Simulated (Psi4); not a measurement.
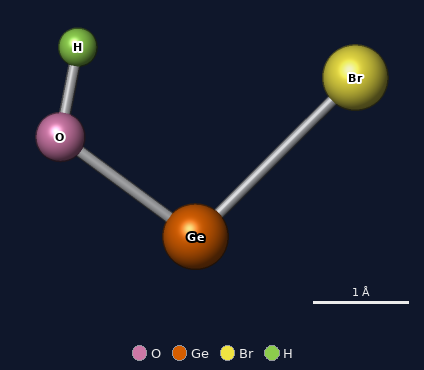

**Figure 1.** The structure (ball-and-stick view, seen on its broad side). Sticks mark near contacts.

Single-point calculation, with input and output: GeHBrO

The run: single-point calculation of GeHBrO, SMILES [OH][Ge][Br]. Method and program: B3LYP/def2-TZVPP, RKS (Psi4 1.11).

The geometry comes from this level: PBE0-D4/def2-TZVP.

The input (run.py)
```python
import psi4

psi4.set_memory('1600 MB')
psi4.set_num_threads(1)
psi4.core.set_output_file('output.dat', False)

geom = psi4.geometry("""
0 1
O     -0.884800     0.569300    -0.516300
Ge    -0.674200    -0.628600     0.771400
Br     1.688500    -0.856600     0.675300
H     -0.074000     0.855700    -0.950600
symmetry c1
""")

psi4.set_options({
    'basis': 'def2-TZVPP',
    'reference': 'rks',
    'scf_type': 'df',
    'guess': 'modhuckel',
})

e_tot, wfn = psi4.energy('b3lyp', return_wfn=True)
print('E =', round(e_tot, 9))
for k, v in sorted(psi4.core.scalar_variables().items()):
    print(f'{k:45s} {v:18.10f}')
```

Command:
```bash
python run.py
```

Output
```
=> Loading Basis Set <=

    Name: DEF2-TZVPP
    Role: ORBITAL
    Keyword: BASIS

         ---------------------------------------------------------
                                   SCF
                              RKS Reference
                        1 Threads,   1525 MiB Core
         ---------------------------------------------------------

  ==> Geometry <==

    Molecular point group: c1
    Full point group: C1

    Geometry (in Angstrom), charge = 0, multiplicity = 1:

       Center              X                  Y                   Z               Mass
    ------------   -----------------  -----------------  -----------------  -----------------
         O           -1.292172567434     1.182221675751    -1.111559036126    15.994914619570
         GE          -1.081572567434    -0.015678324249     0.176140963874    73.921177761000
         BR           1.281127432566    -0.243678324249     0.080040963874    78.918337600000
         H           -0.481372567434     1.468621675751    -1.545859036126     1.007825032230

  Running in c1 symmetry.

  Rotational constants: A =      0.40659  B =      0.06593  C =      0.05673 [cm^-1]
  Rotational constants: A =  12189.12830  B =   1976.58446  C =   1700.78570 [MHz]
  Nuclear repulsion =  390.526856382917515

  Charge       = 0
  Multiplicity = 1
  Electrons    = 76
  Nalpha       = 38
  Nbeta        = 38

  ==> Algorithm <==

  SCF Algorithm Type is DF.
  DIIS enabled.
  MOM disabled.
  Fractional occupation disabled.
  Guess Type is MODHUCKEL.
  Energy threshold   = 1.00e-06
  Density threshold  = 1.00e-06
  Integral threshold = 1.00e-12

  ==> Primary Basis <==

  Basis Set: DEF2-TZVPP
    Blend: DEF2-TZVPP
    Number of shells: 49
    Number of basis functions: 141
    Number of Cartesian functions: 161
    Spherical Harmonics?: true
    Max angular momentum: 3

  ==> DFT Potential <==

   => LibXC <=

    Version 7.1.2

   => Composite Functional: B3LYP <=

    B3LYP Hyb-GGA Exchange-Correlation Functional

    Deriv               =              1
    GGA                 =           TRUE
    Meta                =          FALSE

    Exchange Hybrid     =           TRUE
    MP2 Hybrid          =          FALSE

   => Exchange Functionals <=

    0.0800   Slater exchange
    0.7200         Becke 88

   => Exact (HF) Exchange <=

    0.2000               HF

   => Correlation Functionals <=

    0.1900   Vosko, Wilk & Nusair (VWN5_RPA)
    0.8100   Lee, Yang & Parr

   => LibXC Density Thresholds  <==

    XC_HYB_GGA_XC_B3LYP:  1.00E-15

   => Molecular Quadrature <=

    Radial Scheme          =       TREUTLER
    Pruning Scheme         =           NONE
    Nuclear Scheme         =       TREUTLER

    Blocking Scheme        =         OCTREE
    BS radius alpha        =              1
    Pruning alpha          =              1
    Radial Points          =             75
    Spherical Points       =            302
    Total Points           =          85204
    Total Blocks           =            700
    Max Points             =            255
    Max Functions          =            137
    Weights Tolerance      =       1.00E-15

   => Loading Basis Set <=

    Name: (DEF2-TZVPP AUX)
    Role: JKFIT
    Keyword: DF_BASIS_SCF

  ==> Integral Setup <==

  DFHelper Memory: AOs need 0.097 GiB; user supplied 0.859 GiB.
  SCF_SUBTYPE=INCORE selected. In-core MEM_DF algorithm will be used.
  Using in-core AOs.

  ==> MemDFJK: Density-Fitted J/K Matrices <==

    J tasked:                   Yes
    K tasked:                   Yes
    wK tasked:                   No
    Memory [MiB]:               879
    Algorithm:                 Core
    Schwarz Cutoff:           1E-12
    Mask sparsity (%):       3.8026
    Fitting Condition:        1E-10

   => Auxiliary Basis Set <=

  Basis Set: (DEF2-TZVPP AUX)
    Blend: DEF2-UNIVERSAL-JKFIT
    Number of shells: 151
    Number of basis functions: 627
    Number of Cartesian functions: 855
    Spherical Harmonics?: true
    Max angular momentum: 5

  Cached 100.0% of DFT collocation blocks in 0.259 [GiB].

  Minimum eigenvalue in the overlap matrix is 2.3538649670E-03.
  Reciprocal condition number of the overlap matrix is 4.3569420486E-04.
    Using symmetric orthogonalization.

  ==> Pre-Iterations <==

   -------------------------------------------------------
    Irrep   Nso     Nmo     Nalpha   Nbeta   Ndocc  Nsocc
   -------------------------------------------------------
     A        141     141      38      38      38       0
   -------------------------------------------------------
    Total     141     141      38      38      38       0
   -------------------------------------------------------

  ==> Iterations <==

                           Total Energy        Delta E     RMS |[F,P]|

   @DF-RKS iter   1: -4726.37514882986761   -4.72638e+03   1.56602e-02 ADIIS/DIIS
   @DF-RKS iter   2: -4726.33266675582036    4.24821e-02   1.53226e-02 ADIIS/DIIS
   @DF-RKS iter   3: -4727.08482401395486   -7.52157e-01   4.13417e-03 ADIIS/DIIS
   @DF-RKS iter   4: -4727.12563251948632   -4.08085e-02   2.60796e-03 ADIIS/DIIS
   @DF-RKS iter   5: -4727.17263739528244   -4.70049e-02   4.22782e-04 ADIIS/DIIS
   @DF-RKS iter   6: -4727.17371104898575   -1.07365e-03   1.35231e-04 ADIIS/DIIS
   @DF-RKS iter   7: -4727.17391412553479   -2.03077e-04   4.21843e-05 DIIS
   @DF-RKS iter   8: -4727.17393045512563   -1.63296e-05   7.40956e-06 DIIS
   @DF-RKS iter   9: -4727.17393086830543   -4.13180e-07   1.50357e-06 DIIS
   @DF-RKS iter  10: -4727.17393089304005   -2.47346e-08   3.75347e-07 DIIS
  Energy and wave function converged.

  ==> Post-Iterations <==

   Electrons on quadrature grid:
      Ntotal   =   75.9999822585 ; deviation = -1.774e-05

    Orbital Energies [Eh]
    ---------------------

    Doubly Occupied:

       1A   -482.845644     2A   -398.785256     3A    -62.494140
       4A    -56.308800     5A    -56.307656     6A    -56.307171
       7A    -49.823942     8A    -44.346220     9A    -44.344897
      10A    -44.343205    11A    -19.149903    12A     -8.685119
      13A     -6.510283    14A     -6.506498    15A     -6.505026
      16A     -6.257901    17A     -4.432585    18A     -4.428836
      19A     -4.423965    20A     -2.625795    21A     -2.624824
      22A     -2.623702    23A     -2.620637    24A     -2.620544
      25A     -1.255783    26A     -1.253450    27A     -1.251923
      28A     -1.249609    29A     -1.246316    30A     -1.006643
      31A     -0.765572    32A     -0.559899    33A     -0.454250
      34A     -0.363007    35A     -0.362018    36A     -0.304658
      37A     -0.303764    38A     -0.283125

    Virtual:

      39A     -0.098614    40A     -0.021592    41A      0.009434
      42A      0.061402    43A      0.167224    44A      0.179084
      45A      0.179488    46A      0.207748    47A      0.214118
      48A      0.244801    49A      0.247432    50A      0.255032
      51A      0.288767    52A      0.309685    53A      0.309770
      54A      0.337786    55A      0.345459    56A      0.372871
      57A      0.412629    58A      0.452321    59A      0.481777
      60A      0.498774    61A      0.519342    62A      0.530184
      63A      0.599854    64A      0.724342    65A      0.762644
      66A      0.818859    67A      0.846935    68A      0.853833
      69A      0.861931    70A      0.902109    71A      0.951080
      72A      1.005499    73A      1.029643    74A      1.069164
      75A      1.080349    76A      1.114712    77A      1.135138
      78A      1.215026    79A      1.258366    80A      1.305762
      81A      1.347439    82A      1.363973    83A      1.392701
      84A      1.434652    85A      1.512905    86A      1.527528
      87A      1.531854    88A      1.549707    89A      1.558681
      90A      1.597279    91A      1.614870    92A      1.657011
      93A      1.766576    94A      1.775829    95A      1.789489
      96A      1.853252    97A      1.911979    98A      1.922149
      99A      1.988563   100A      2.082877   101A      2.392506
     102A      2.514936   103A      2.570104   104A      2.623437
     105A      2.651419   106A      2.703304   107A      2.714946
     108A      2.843414   109A      3.147466   110A      3.236077
     111A      3.304733   112A      3.348951   113A      3.576247
     114A      3.687179   115A      3.726474   116A      3.886043
     117A      3.968630   118A      4.003324   119A      4.005392
     120A      4.060783   121A      4.086822   122A      4.096464
     123A      4.138600   124A      4.213087   125A      4.563969
     126A      4.839834   127A      5.137468   128A      5.170410
     129A      5.335028   130A      5.413035   131A      5.597081
     132A      6.357314   133A      6.467082   134A      6.472368
     135A      6.609096   136A      6.610733   137A      6.881909
     138A      7.126083   139A      7.307967   140A      7.454219
     141A     43.591950

    Final Occupation by Irrep:
              A
    DOCC [    38 ]
    NA   [    38 ]
    NB   [    38 ]

  @DF-RKS Final Energy: -4727.17393089304005

   => Energetics <=

    Nuclear Repulsion Energy =            390.5268563829175150
    One-Electron Energy =               -7360.8209697615766345
    Two-Electron Energy =                2387.4451800066208307
    DFT Exchange-Correlation Energy =    -144.3249975210021034
    Empirical Dispersion Energy =           0.0000000000000000
    VV10 Nonlocal Energy =                  0.0000000000000000
    Total Energy =                      -4727.1739308930400512

Computation Completed

Properties will be evaluated at   0.000000,   0.000000,   0.000000 [a0]

Properties computed using the SCF density matrix

 Multipole Moments:

 ------------------------------------------------------------------------------------
     Multipole            Electronic (a.u.)      Nuclear  (a.u.)        Total (a.u.)
 ------------------------------------------------------------------------------------

 L = 1.  Multiply by 2.5417464519 to convert [e a0] to [Debye]
 Dipole X            :          0.7561009           -1.1142111           -0.3581103
 Dipole Y            :         -3.5699328            3.5828213            0.0128885
 Dipole Z            :          3.8186455           -3.7801831            0.0384624
 Magnitude           :                                                    0.3604004

 ------------------------------------------------------------------------------------

	total time  =          7 seconds =       0.12 minutes
```

Standard output
```
E = -4727.173930893
CURRENT ENERGY                                  -4727.1739308930
CURRENT REFERENCE ENERGY                        -4727.1739308930
DD SOLVATION ENERGY                                 0.0000000000
DFT FUNCTIONAL TOTAL ENERGY                     -4727.1739308930
DFT TOTAL ENERGY                                -4727.1739308930
DFT VV10 ENERGY                                     0.0000000000
DFT XC ENERGY                                    -144.3249975210
GRID ELECTRONS ALPHA                               37.9999911293
GRID ELECTRONS BETA                                37.9999911293
GRID ELECTRONS TOTAL                               75.9999822585
NUCLEAR REPULSION ENERGY                          390.5268563829
ONE-ELECTRON ENERGY                             -7360.8209697616
PCM POLARIZATION ENERGY                             0.0000000000
PE ENERGY                                           0.0000000000
SCF ITERATION ENERGY                            -4727.1739308930
SCF ITERATIONS                                     10.0000000000
SCF TOTAL ENERGY                                -4727.1739308930
TWO-ELECTRON ENERGY                              2387.4451800066
XC GRID RADIAL POINTS                              75.0000000000
XC GRID SPHERICAL POINTS                          302.0000000000
XC GRID TOTAL POINTS                            85204.0000000000
```

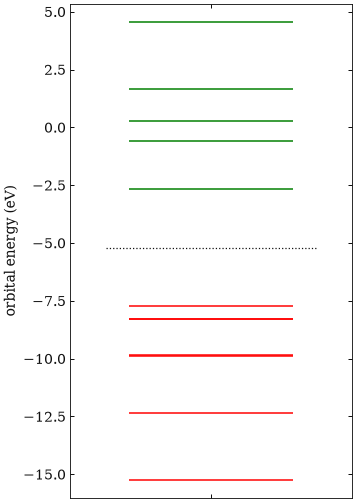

**Figure 2.** Orbital energies near the frontier; the dotted line parts filled from empty levels, and levels within 0.02 eV of each other stand side by side. Highest filled −7.70 eV, lowest empty −2.68 eV, 5.02 eV apart.

Key numbers

```tsv
quantity	value
outcome	converged
total energy	−4727.173931 hartree
basis functions	141
HOMO	−7.70 eV
LUMO	−2.68 eV
dipole moment	0.92 D
hardware	1 thread of AMD EPYC (Zen 3), 24 GiB of memory available, shared host
wall time	8.1 s
peak memory	0.58 GiB
```
